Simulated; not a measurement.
# Sn on the B site in BAs: how the atoms around it move

Sn on the B site in BAs, a crystal with space group F4̄3m: charge state −1, in a supercell of 54 atoms. The atoms were relaxed with r²SCAN.

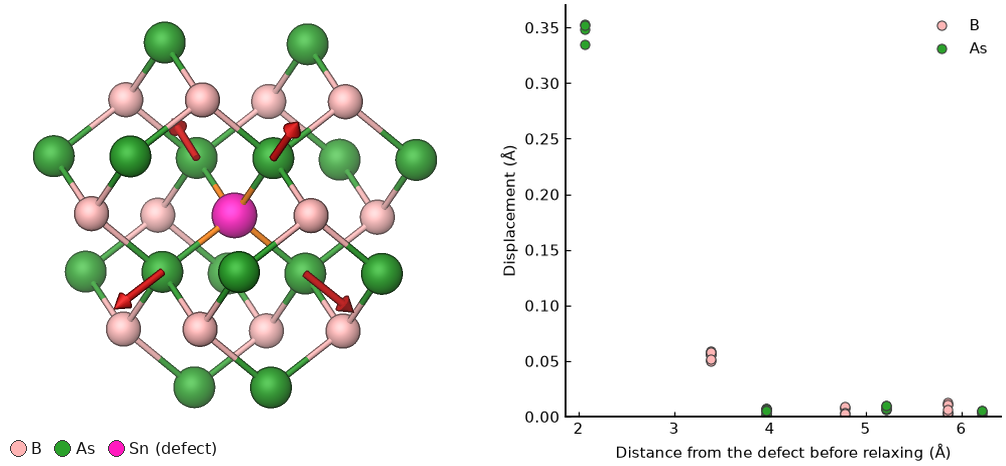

Left: the surroundings of the defect before relaxing, with arrows 4 times as long as the displacements. Right: how far each other atom moves.

The nearest neighbours of the Sn atom are four As. Their distance from it grows from 2.07 to 2.42 Å on average. The largest displacement of another atom is 0.35 Å; beyond 5.1 Å, half the shortest distance between a defect and its periodic image, no atom moves by more than 0.02 Å.

Cost of the run (relaxation of atoms, r2SCAN, SnB26As27, 54 atoms, charge -1, k-mesh 2×2×2, cutoff 500 eV): 6.4 min of wall time on 4 threads of Arm Neoverse V1, shared host.
